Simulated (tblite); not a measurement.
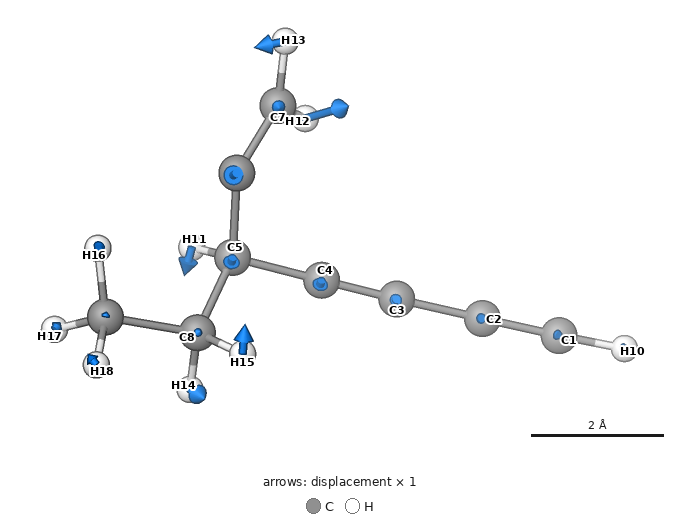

This is a relaxation of C9H9 (multiplicity 2). The starting structure is drawn; blue arrows show the displacements, at their true length. The two geometries are superimposed by the best rigid fit.

Style: ball-and-stick. Shown at a tilt.

The calculation used GFN2-xTB geometry optimisation, gas phase (tblite). 

### Which element moves most?

Hydrogen: up to 1.16 Å, against 0.55 Å for carbon.

### What happened in the run?

The energy falls by 0.723 eV in 111 geometry steps. An H atom moves most after the best rigid fit: 1.16 Å. By element the largest moves are H 1.16 Å, C 0.55 Å. Among the contacts that change: C–H 1.134 → 1.093 Å, C–C 1.333 → 1.292 Å, C–C 1.398 → 1.357 Å, C–C 1.505 → 1.542 Å. Bond angles that change, for instance: C–C–C 118.1° → 144.0°, C–C–H 115.8° → 124.5°, H–C–H 120.5° → 114.0°. Among other motions, groups turn about C–C by about 50°, C–C by about 20°.

Timing: the GFN2-xTB geometry optimisation behind this (18 atoms in its input) took 0.61 s (wall time) on one thread of Arm Neoverse V2, with a peak memory of 0.18 GiB. The host was shared with other jobs.
